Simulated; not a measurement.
## Run report: MgO2, geometry relaxation (part 1 of 4)

MgO2 (slab, 3 atoms in the cell), computed with DFT PBE+D3(BJ), scalar-relativistic, plane waves, PAW, PAW set soft_1, spin-polarised.

The input holds or restrains some coordinates. Forces given for the steps count only the free coordinates. Figures and captions count atoms from 1; the log counts them from 0 in places.

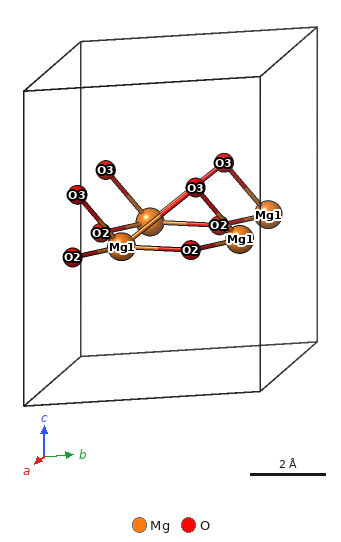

Fig. 1: The structure as given in the input (ball-and-stick view of the 2 × 2 repeat of the cell, with the vacuum cut short, seen slightly off an axis; atoms are numbered from 1 in the order of the input). An atom can appear more than once, as a periodic image.

Input file
```yaml
crystal:
  lattice:
    - [3.2945171172, 0.0, 0.0]
    - [-1.6472585586, 2.8531355167, 0.0]
    - [0.0, 0.0, 15.5]
  atoms:
    - { symbol: Mg, position: [0.3333333333, 0.6666666667, 0.2580645161] }
    - { symbol: O, position: [0.6666666667, 0.3333333333, 0.2580645161] }
    - { symbol: O, position: [0.5, 1.3333333333, 0.3610570491], spin: 2.0 }
basis:
  ecutwfc: 420
kpoints:
  mp_grid: { grid: [9, 9, 1] }
hamiltonian:
  xc: pbe
  pseudopotentials: { kind: paw, paw: { folder: soft_1 } }
  dispersion: d3bj
scf:
  occupations: { method: gaussian, width: 0.05 }
output:
  forces: true
  eigenvalues: true
  populations: true
  write_density: true
  write_potential: true
  elf: true
  volumetric_format: npy
magnetization:
  spin_polarized: true
relax:
  adjacent_minimum: "off"
  f_tol: 0.025
  max_steps: 16
  constraints: [{ sites: [0, 1] }, { sites: [2], fix: xy }]
efield:
  axis: 3
  dipole_correction: true
  ramp_width: 0.04
```

Launch command:
```bash
dft run input.yaml --threads 1 --pin off --max-ram 3072MiB --backend cpu --events-out ev --progress --plain --runs-dir out
```

Log
```
Engine: dft, x86_64-unknown-linux-gnu
Pseudopotentials: kind: paw
Pseudopotential: Mg, paw, valence charge 10, recommended cutoff 420 eV (normal), [file]
Pseudopotential: O, paw, valence charge 6, recommended cutoff 420 eV (normal), [file]
Functional definition: PBE
  parameter kappa = 0.804
  parameter beta = 0.06672455060314922
  exchange = pbe_x(kappa = kappa, mu = beta*pi^2/3)
  correlation = pbe_c(beta = beta)
Crystal: 3 atoms, lattice volume = 145.695 Å³
Basis set: ecut = 420 eV, 2907 PW (Γ), exchange–correlation on 48×48×216 points (8 copies of the dense FFT grid, shifted against one another)
Bands: 16, of which v1, the nominal top of the filled ones, is band 11 counted from 1 (10 counted from 0)
Symmetry: 1 space group operations
k-points: 41 of 81 (time reversal used)
Non-local potential: Mg, projectors of the file, l = 0: 3, l = 1: 2, l = 2: 1
Non-local potential: O, projectors of the file, l = 0: 2, l = 1: 2, l = 2: 1
PAW form: soft (Blöchl's): semilocal exchange-correlation on the pseudo side does not see the compensation charge
PAW one-centre angular grid: Mg, 110 points (default); XC on 64 Gauss nodes
PAW one-centre angular grid: O, 110 points (default); XC on 64 Gauss nodes
Initial density: superposition of atomic densities (neutral atoms: chi_scale 0, normalization atom)
Starting moments: Σ|m| = 2 μB on 1 of 3 sites
Initial wavefunctions: pseudopotential atomic-orbital guess
Functional: x = pbe(κ = 0.804, μ = 0.2195149727645171), c = pbe(β = 0.06672455060314922)
```

Run time: a run of the PBE+D3(BJ) relaxation behind this (3 atoms in its input) took 2.9 min of wall time on one thread of Intel Xeon Platinum 8488C (Sapphire Rapids), with a peak memory of 0.58 GiB. The host was shared, and the program was a development build.
